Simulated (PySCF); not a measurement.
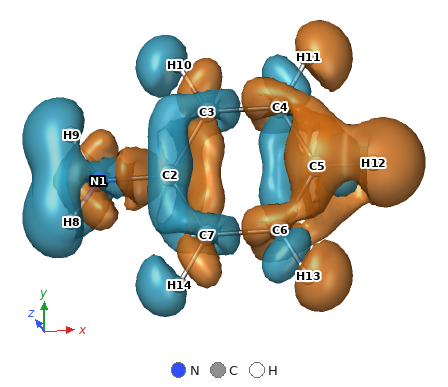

*C6H7N, SMILES `Nc1ccccc1`. Change of the electron density in a uniform field of 0.51 V/Å, surfaces at ±0.004 e/Å³ (light blue: gain, orange: loss).*

Method: BLYP/def2-SVPD; geometry: GFN2-xTB; program: PySCF. No frequency check shows the geometry to be a minimum.

The field was applied in both directions; the picture shows the one opposite to the script's first.

**Along which Cartesian direction does the field point?**

Along +x: electrons gather on the −x side, against the field.

**How large is the response?**

The induced dipole is 2.67 D (along the field); α along this axis, from the fields in both directions, is 106 bohr³ (15.7 Å³).

Timing: the PySCF run behind this (14 atoms in its input) took 1.9 min of wall time on one thread of Arm Neoverse V1. The host was shared with other jobs, which can slow a run.
